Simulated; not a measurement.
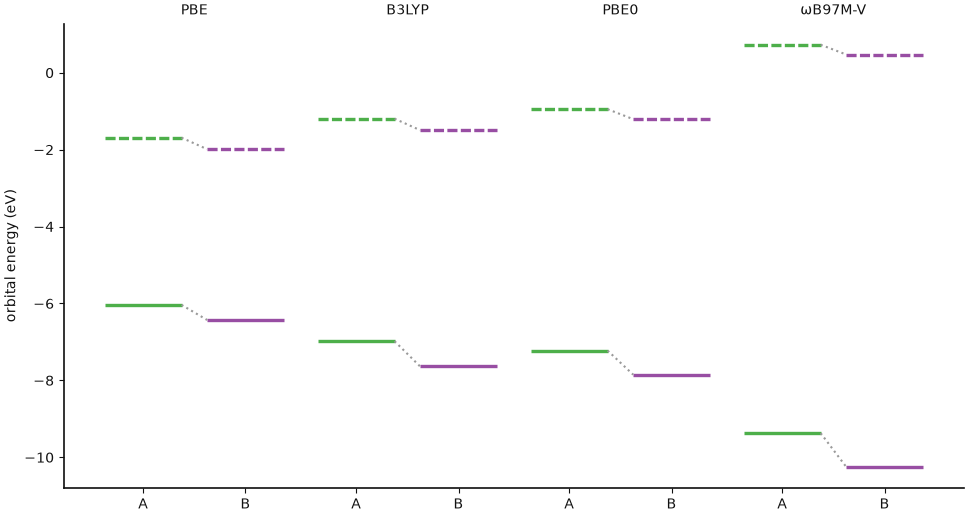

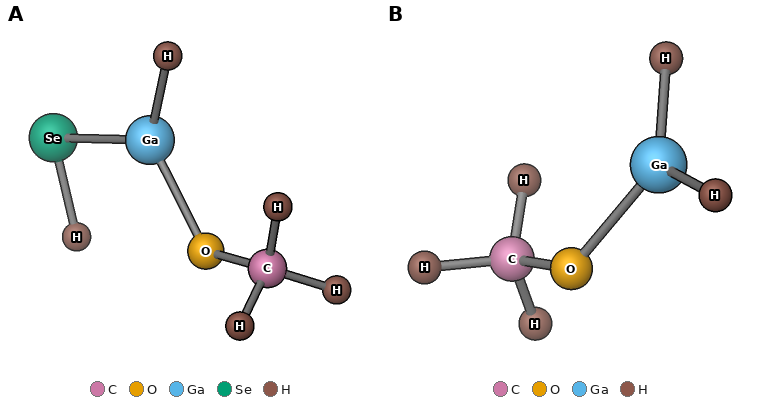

One change: A, CH₅GaOSe (SMILES C[O][GaH][SeH]), becomes B, CH₅GaO (SMILES C[O][GaH2]). SeH on Ga is replaced by H. HOMO (solid) and LUMO (dashed) computed in def2-TZVPP at PBE0-D4/def2-TZVP geometries, both minima by their frequencies, gas phase. Empty levels above zero depend strongly on the basis.

What does the change do to HOMO and LUMO?

PBE: the HOMO falls by 0.39 eV, the LUMO falls by 0.30 eV, and the separation goes from 4.35 to 4.44 eV. B3LYP: the HOMO falls by 0.66 eV, the LUMO falls by 0.30 eV, and the separation goes from 5.79 to 6.14 eV. PBE0: the HOMO falls by 0.63 eV, the LUMO falls by 0.26 eV, and the separation goes from 6.28 to 6.64 eV. ωB97M-V: the HOMO falls by 0.88 eV, the LUMO falls by 0.25 eV, and the separation goes from 10.10 to 10.72 eV.

Do the functionals agree on the effect?

They agree on the direction for both levels; the HOMO shift lies between −0.88 and −0.39 eV and the LUMO shift between −0.30 and −0.25 eV, while the separations themselves differ by up to 6.3 eV between functionals.

Caveats: one conformer of each flexible molecule.
